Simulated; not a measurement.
**Molecular dynamics, with input and output: CH6ClGaSi (part 2 of 2)**

Continued. System: CH6ClGaSi, SMILES [CH3][Ga]([SiH3])[Cl]. Method: UKS BLYP-d4/def2-SVP. The geometry comes from this level: PBE0-D4/def2-TZVP.

Geometry of the input (Å):
```
C  -0.9367  1.5729  -0.7690
Ga -0.4351  -0.2847  -0.3971
Si 1.2558  -1.2102  1.0483
Cl -1.6022  -1.7647  -1.4719
H  -0.0847  2.1138  -1.1885
H  -1.2221  2.0781  0.1571
H  -1.7684  1.6144  -1.4719
H  1.2664  -2.6944  1.0003
H  1.0130  -0.7730  2.4516
H  2.5970  -0.7033  0.6440
```

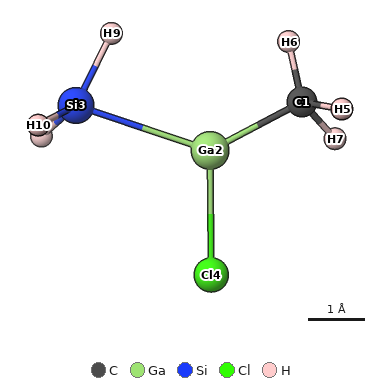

*The geometry at step 28 of the log (ball-and-stick view, seen on its broad side; atoms are numbered from 1 in the order of the input).*

```
Total energy: -73900.87349607 eV, -2715.8070091696 hartree
Atom 0 at    -2.033890     1.205249    -1.476855 Å, force     0.027756     1.823553     2.784660 eV/Å
Atom 1 at    -0.719621    -0.140249    -0.846786 Å, force     0.211438     1.368897     1.159997 eV/Å
Atom 2 at     0.935138     0.014593     1.025682 Å, force    -0.572671    -0.453705    -2.217943 eV/Å
Atom 3 at    -1.124282    -2.040800    -1.700792 Å, force    -0.083993    -1.303432    -0.504015 eV/Å
Atom 4 at    -1.602290     2.094116    -2.039089 Å, force    -0.582444    -0.793262     0.236305 eV/Å
Atom 5 at    -2.438126     1.659111    -0.369215 Å, force     0.772232    -0.948119    -2.634609 eV/Å
Atom 6 at    -2.847835     0.649229    -1.940796 Å, force    -0.462418     0.163028    -0.532546 eV/Å
Atom 7 at     0.648944    -1.184991     1.785830 Å, force    -0.267301    -0.399186     1.078862 eV/Å
Atom 8 at     0.916223     1.387573     1.662888 Å, force     0.519482    -0.422303    -0.060615 eV/Å
Atom 9 at     1.941266    -0.625097     0.040070 Å, force     0.437920     0.964529     0.689903 eV/Å
Dipole moment:     0.133458     0.429287     0.221252 e Å
```

**Trajectory as extended XYZ (Å, eV, eV/Å), 10 of the 51 frames kept, from step=0 to step=50**
```
10
Properties=species:S:1:pos:R:3:forces:R:3 step=0 time_fs=0.0 energy=-73901.83976 temperature=1350.0
C    -0.9367    1.5729   -0.7690    0.0100  -0.1069   0.0064
Ga   -0.4351   -0.2847   -0.3971    0.2776   0.0179   0.2431
Si    1.2558   -1.2102    1.0483   -0.0622   0.0338  -0.0533
Cl   -1.6022   -1.7647   -1.4719   -0.3105  -0.3704  -0.2854
H    -0.0847    2.1138   -1.1885    0.4375   0.2620  -0.2128
H    -1.2221    2.0781    0.1571   -0.1439   0.2452   0.4750
H    -1.7684    1.6144   -1.4719   -0.4277   0.0230  -0.3612
H     1.2664   -2.6944    1.0003    0.0088  -0.2576  -0.0022
H     1.0130   -0.7730    2.4516   -0.0300   0.0706   0.2496
H     2.5970   -0.7033    0.6440    0.2405   0.0826  -0.0592
10
Properties=species:S:1:pos:R:3:forces:R:3 step=6 time_fs=12.0 energy=-73901.09779 temperature=1080.8
C    -1.0643    1.6154   -0.9357   -0.6785  -0.2601   1.1141
Ga   -0.4565   -0.2959   -0.4201    0.2286   2.0802   0.5323
Si    1.2710   -1.1045    1.0997   -1.2000  -0.0598  -1.4447
Cl   -1.5448   -1.8180   -1.4393   -0.5957  -0.9005  -0.6056
H    -0.3479    2.0107   -1.6464    0.7058   0.3209  -0.5529
H    -1.0892    2.3447   -0.0391   -0.1395  -0.9284  -0.9934
H    -2.0445    1.5549   -1.4811    0.2891   0.1370   0.4756
H     0.5230   -2.4581    1.1238    1.3397   0.1138   0.0776
H     1.1793   -0.4510    2.3719   -0.0298   0.4729   1.1692
H     2.4742   -0.5263    0.3637    0.0804  -0.9760   0.2279
10
Properties=species:S:1:pos:R:3:forces:R:3 step=11 time_fs=22.0 energy=-73901.27471 temperature=1464.4
C    -1.2085    1.6011   -1.0591   -1.4861  -2.0188   2.2468
Ga   -0.4787   -0.2780   -0.4536   -0.3874   2.0122   0.3329
Si    1.2170   -0.9407    1.0918   -0.2795  -1.9065  -0.6912
Cl   -1.5218   -1.8904   -1.4220   -0.2980  -0.5795  -0.3799
H    -0.4911    1.8154   -1.7860    0.8783   0.5640  -2.4928
H    -1.1509    2.4247   -0.3557    0.2113   0.3033   0.9359
H    -2.2996    1.4306   -1.2558    0.7212   0.1999  -0.8118
H     0.7688   -2.4171    1.2858    0.1675   0.6968   0.3072
H     1.3242   -0.2494    2.3938    0.2796   0.2546   0.1896
H     2.4460   -1.2109    0.2510    0.1930   0.4741   0.3633
10
Properties=species:S:1:pos:R:3:forces:R:3 step=17 time_fs=34.0 energy=-73901.09304 temperature=1365.7
C    -1.3852    1.4992   -1.1030   -0.7165  -0.0071  -1.5581
Ga   -0.5405   -0.2135   -0.5101   -0.9088   0.5787  -0.3915
Si    1.1267   -0.8066    1.0516    1.5627  -0.9936   1.7961
Cl   -1.4686   -1.9856   -1.4174    0.0740  -0.0725  -0.0431
H    -1.0022    1.7601   -2.1059    1.2553  -0.1191  -0.2797
H    -1.1054    2.3655   -0.4903   -0.3831   0.2178   0.3720
H    -2.4357    1.5253   -1.5694    0.3472  -0.3640   1.6654
H     0.8426   -2.1369    1.6968   -0.7366  -0.0963  -0.1194
H     1.6128   -0.1205    2.3577   -0.5407   0.4094  -0.7840
H     2.4506   -1.3244    0.5495    0.0464   0.4467  -0.6577
10
Properties=species:S:1:pos:R:3:forces:R:3 step=22 time_fs=44.0 energy=-73901.05287 temperature=1397.9
C    -1.4789    1.4647   -1.2278   -0.5686  -0.3540   2.6204
Ga   -0.6084   -0.1522   -0.5764    0.2098  -1.1179   0.2327
Si    1.1353   -0.7164    1.0462    1.0849   2.6207   0.2249
Cl   -1.4145   -2.0621   -1.4555    0.1250   0.2892   0.1130
H    -0.9327    1.6489   -2.1257   -0.3026   0.6471  -1.5621
H    -1.2167    2.1785   -0.4379    0.5182   0.6457  -0.0133
H    -2.5727    1.3670   -1.0366    0.1199  -0.0847  -1.3553
H     0.4746   -1.7012    1.9189    0.3673  -0.7673   0.2012
H     1.5403    0.5281    2.0150   -0.7538  -1.0009  -0.7436
H     2.5466   -0.7327    0.3767   -0.8000  -0.8779   0.2821
10
Properties=species:S:1:pos:R:3:forces:R:3 step=28 time_fs=56.0 energy=-73900.84535 temperature=1484.1
C    -1.5940    1.4215   -1.2480   -0.4924   1.2675  -1.7543
Ga   -0.6780   -0.1180   -0.6611    1.7011  -2.5929   0.2777
Si    1.1494   -0.5297    1.0891   -0.8291  -0.1200  -1.8734
Cl   -1.3439   -2.1153   -1.5124   -0.0673   0.4579   0.0354
H    -1.5245    1.8079   -2.3140    0.9141  -0.2745   0.6283
H    -1.2762    2.2394   -0.5364   -1.2607  -0.3032  -0.3432
H    -2.6144    0.9886   -1.4105   -0.3189   0.7526   1.2907
H     0.6277   -1.5325    2.0397    0.1205  -0.1404   0.3296
H     0.8583    0.8637    1.4445    0.7479   0.6001   0.8505
H     2.4675   -0.8999    0.3818   -0.5153   0.3529   0.5588
10
Properties=species:S:1:pos:R:3:forces:R:3 step=33 time_fs=66.0 energy=-73901.18644 temperature=1423.6
C    -1.8140    1.4726   -1.3444    0.4999   1.2333   0.4885
Ga   -0.7024   -0.1162   -0.7021    0.1838  -0.7872   0.0812
Si    1.1089   -0.3603    1.0797   -1.2377  -0.7732  -0.0779
Cl   -1.2787   -2.1498   -1.5634    0.0258   0.7132   0.0974
H    -1.5148    1.9141   -2.3488   -0.3589  -0.7129   0.6126
H    -1.9084    2.3690   -0.6416    0.6896  -0.7789  -0.2909
H    -2.8338    1.0912   -1.3040   -0.6370  -0.4099  -0.6688
H     0.9773   -1.3575    2.2646   -0.4825   0.7473  -0.4517
H     0.8578    1.0743    1.3481    0.6771   0.4111   0.7425
H     2.4281   -0.8045    0.6202    0.6399   0.3571  -0.5327
10
Properties=species:S:1:pos:R:3:forces:R:3 step=39 time_fs=78.0 energy=-73900.58993 temperature=919.7
C    -2.0578    1.4805   -1.4325    3.4294   0.3962   0.4612
Ga   -0.7085   -0.1170   -0.7558   -1.0165   0.2513   0.0872
Si    1.0374   -0.2308    1.0586    0.4681   1.8861   1.9428
Cl   -1.2049   -2.1360   -1.6239    0.1702   0.4886   0.1343
H    -1.3829    1.8868   -2.3083   -1.1719  -0.2854   1.3092
H    -2.0372    2.2405   -0.5138   -0.7302  -1.4006  -1.9141
H    -2.9185    0.9529   -1.8733   -0.4157   0.3620   0.5034
H     1.0095   -0.9197    2.4799   -0.2491  -0.2335  -1.2553
H     1.3680    1.1971    1.7515   -0.9994  -0.6246  -0.6902
H     2.4203   -0.1394    0.5540    0.5149  -0.8402  -0.5785
10
Properties=species:S:1:pos:R:3:forces:R:3 step=44 time_fs=88.0 energy=-73900.99796 temperature=1137.5
C    -2.0906    1.3606   -1.4710    0.4952   2.1511   1.6098
Ga   -0.7065   -0.1246   -0.7980   -1.2336   1.0978   0.5639
Si    0.9903   -0.1232    1.0612    1.1992   0.4312  -2.9516
Cl   -1.1560   -2.0848   -1.6550    0.0892  -0.2212  -0.1542
H    -1.5727    2.0343   -2.1991    0.3626  -0.1032   0.2244
H    -2.4910    2.1855   -0.6219    0.9521  -2.2052  -1.6599
H    -2.9410    1.0473   -2.0803   -0.5388  -0.7575   0.1360
H     0.8618   -1.0529    2.1503   -0.0838  -0.8908   0.7172
H     1.3816    1.1949    1.5347   -0.2375   0.8906   0.5395
H     2.2871   -0.3041    0.1008   -1.0046  -0.3927   0.9748
10
Properties=species:S:1:pos:R:3:forces:R:3 step=50 time_fs=100.0 energy=-73900.87314 temperature=729.0
C    -2.0339    1.2052   -1.4769    0.0278   1.8236   2.7847
Ga   -0.7196   -0.1402   -0.8468    0.2114   1.3689   1.1600
Si    0.9351    0.0146    1.0257   -0.5727  -0.4537  -2.2179
Cl   -1.1243   -2.0408   -1.7008   -0.0840  -1.3034  -0.5040
H    -1.6023    2.0941   -2.0391   -0.5824  -0.7933   0.2363
H    -2.4381    1.6591   -0.3692    0.7722  -0.9481  -2.6346
H    -2.8478    0.6492   -1.9408   -0.4624   0.1630  -0.5325
H     0.6489   -1.1850    1.7858   -0.2673  -0.3992   1.0789
H     0.9162    1.3876    1.6629    0.5195  -0.4223  -0.0606
H     1.9413   -0.6251    0.0401    0.4379   0.9645   0.6899
```

**Summary**

| quantity | value |
| --- | --- |
| outcome | finished |
| mean temperature over the second half | 1197 K |
| trajectory | 50 steps, 100 fs |
| ensemble | nvt_langevin |
| temperature in the input | 1500 K |
| time step | 2 fs |
| potential energy (last step) | −73900.8735 eV |
| mean-field energy (last step) | −73900.3921 eV |
| dispersion energy (last step) | −0.4814 eV |
| SCF solution under orbital rotations (last step) | stable |
| largest force (length of the vector) (last step) | 3.329 eV/Å |
| dipole moment (last step) | 2.41 D |
| hardware | 4 threads of INTEL XEON PLATINUM @ 2.10GHz, 23 GiB of memory available, shared host |
| wall time | 57 s (CPU time 3.5 min) |
| peak memory | 0.49 GiB |

So short a trajectory is not equilibrated. The logged temperature at the start can lie below the typed one, since it is counted over all degrees of freedom.

Hardware: 4 threads of Intel Xeon Platinum 8581C. The machine was shared, and the program was a development build.
